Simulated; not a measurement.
# SnPt: a phonon dispersion with imaginary modes

SnPt in the cubic space group F4̄3m, with a = 5.907 Å. The phonons were computed with LDA by linear response on a 4 × 4 × 4 mesh of wavevectors (a plane-wave cutoff of 420 eV and 12 × 12 × 12 k-points), at the computed lattice constants.

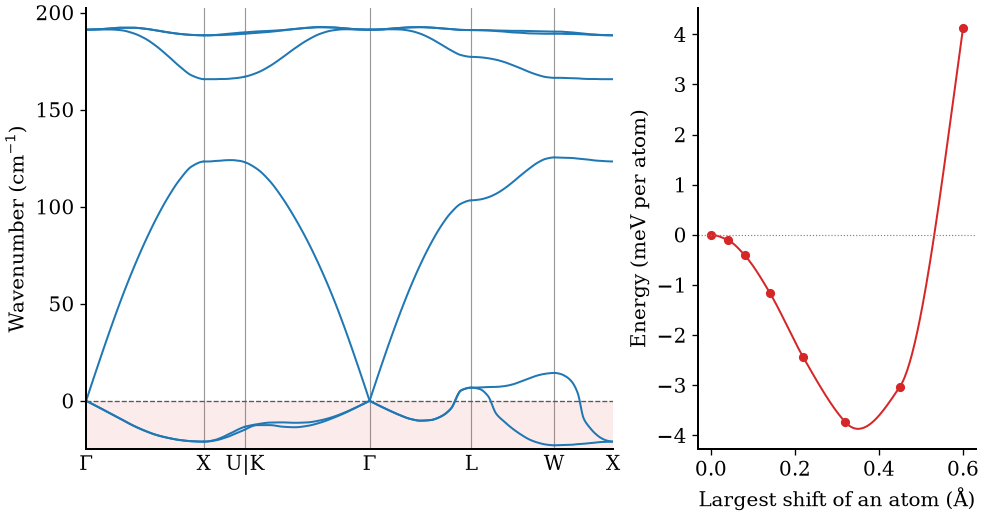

What lies below zero in the plot are imaginary frequencies. Two branches dip below zero; the softest mode has 22.9i cm⁻¹, at W. A static lattice of this kind isn't a minimum of the energy with LDA: displacing the atoms along the softest mode lowers it. In it Pt has 56 % of the kinetic energy. The right-hand panel shows the energy as the atoms are moved along this pattern in the fixed cell: it falls to −3.7 meV per atom at a shift of about 0.32 Å and then rises again, one side of a double well. Interpolated over the whole Brillouin zone, roughly 27 % of the modes are imaginary. So small an imaginary frequency can change sign with the volume or the settings.

The structure was drawn up for calculations; no measured crystal of this kind stands behind it.

Measured cost: 6.4 min on 4 threads of Arm Neoverse V2, shared host (DFPT phonons, LDA, SnPt, 2 atoms, k-mesh 12×12×12, cutoff 420 eV, q-mesh 4×4×4).
